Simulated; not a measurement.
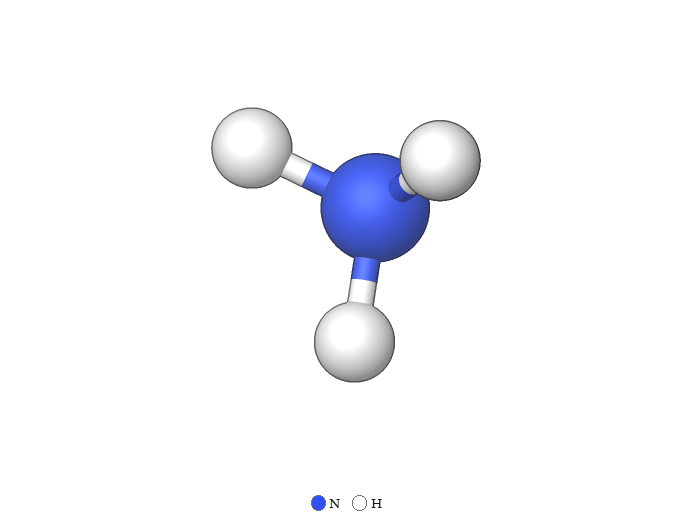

(Drawn from a calculation with the program.)

Ball-and-stick drawing of a structure.

Count the atoms of each element.

Answer. NH₃, 4 atoms: 1 nitrogen and 3 hydrogen.

How many bonds of each kind are drawn?

Answer. 3 N–H. Sticks follow a distance rule.

How many atoms are distinct by symmetry?

Answer. 2: 1 N, 3 H.

The PBE0-D4/def2-TZVP relaxation behind this (4 atoms in its input) took 0.6 s of wall time on 4 threads of Arm Neoverse V2. The host was shared, and the program was a development build.
